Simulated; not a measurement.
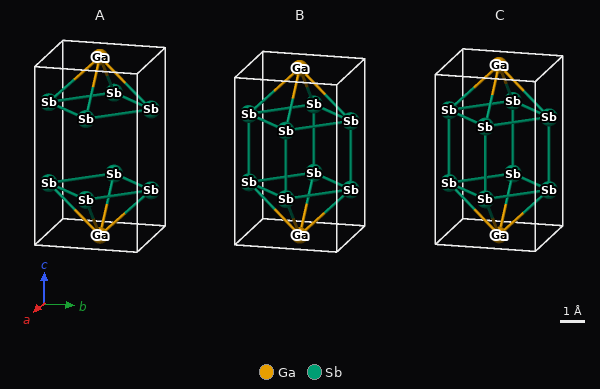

3 geometries from one relaxation of crystalline GaSb$_{4}$ (a generated structure, set up in P4/mmm) (coarse preliminary run), in shuffled order. A ball-and-stick model of the cell of the calculation, seen slightly off an axis.

Level of theory: DFT PBE, scalar-relativistic, plane waves, PAW. Set-up: plane-wave cutoff 420 eV; k-point mesh 4 × 4 × 2; occupations gaussian; smearing width 0.1 eV; no spin polarisation; cell and atoms relaxed; force threshold 0.04 eV/Å; at most 70 steps.

Put them in the order of the run, from the start to the converged end.

A, C, B. They are steps 0, 1, 6, at +104 meV per atom, +33.7 meV per atom relative to the last. Over 4 accepted moves (6 points after the start) the energy falls by 104 meV per atom. The largest force component goes from 0.22 to 0.014 eV/Å. The pressure goes from −3.30 to 0.05 GPa. The line search rejected the trial step at point 2 of the run, counted from 0. At 1 point the geometry stayed and the basis and grid were re-selected for the new cell (energy shift of 0.4 meV per atom at most each time). The largest moves relative to the cell, 0.16 Å, are those of Sb atoms. Ga stays in place. Cell: a = b 4.505 → 4.486 Å (−0.4 %), c 7.831 → 7.344 Å (−6.2 %). Volume −7.0 %. Near-neighbour distances that change, for instance: Sb–Sb 3.552 → 3.003 Å, Ga–Sb 3.107 → 3.121 Å, Sb–Sb 3.186 → 3.172 Å. The space group stays P4/mmm (No. 123).

Limits of the set-up: the k-point mesh may be coarse for a cell with partly filled bands.

Timing: the PBE cell relaxation behind this (5 atoms in its input) took 84 s of wall time on one thread of Intel Xeon at 2.5 GHz (Skylake/Cascade Lake), with a peak memory of 0.46 GiB. Launch command: `dft run input.yaml --threads 1 --pin off --max-ram 2560MiB --backend cpu --events-out ev --progress --plain --runs-dir out`. The host was shared, and the program was a development build.
